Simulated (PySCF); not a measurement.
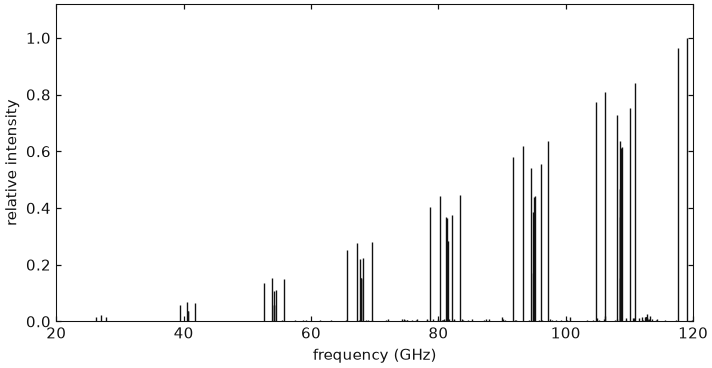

C₃H₃F, SMILES FC1C=C1. Simulated rotational absorption lines between 20 and 120 GHz at 40 K: rigid rotor with the equilibrium constants and dipole of one optimised conformer (PBE0-D3(BJ)/def2-SVP, PySCF 2.14.0), commonest isotopes; no centrifugal distortion, hyperfine structure, internal rotation or nuclear-spin weights; lines within 1 MHz of each other are summed.

**What are the rotational constants, and what kind of rotor is it?**

Rotational constants A, B, C = 22.90, 7.166, 6.381 GHz; Ray's κ = −0.90, a near-prolate asymmetric top.

**Assign the strongest lines, as J(Ka,Kc).**

| GHz | upper | lower | type | relative intensity |
| --- | --- | --- | --- | --- |
| 119.03 | 9(0,9) | 8(0,8) | a | 1.00 |
| 117.70 | 9(1,9) | 8(1,8) | a | 0.96 |
| 110.86 | 8(1,7) | 7(1,6) | a | 0.84 |
| 106.23 | 8(0,8) | 7(0,7) | a | 0.81 |
| 104.74 | 8(1,8) | 7(1,7) | a | 0.77 |
| 110.16 | 8(2,6) | 7(2,5) | a | 0.75 |
| 108.02 | 8(2,7) | 7(2,6) | a | 0.73 |
| 97.16 | 7(1,6) | 6(1,5) | a | 0.64 |

Known limits of this run: coarse grid, loose stop and no frequency check, small forces are noise and the end may be a saddle.

Timing: the PBE0-D3(BJ)/def2-SVP geometry optimisation behind this (7 atoms in its input) took 12 s on one thread of Arm Neoverse V1, with a peak memory of 0.31 GiB. The host was shared with other jobs.
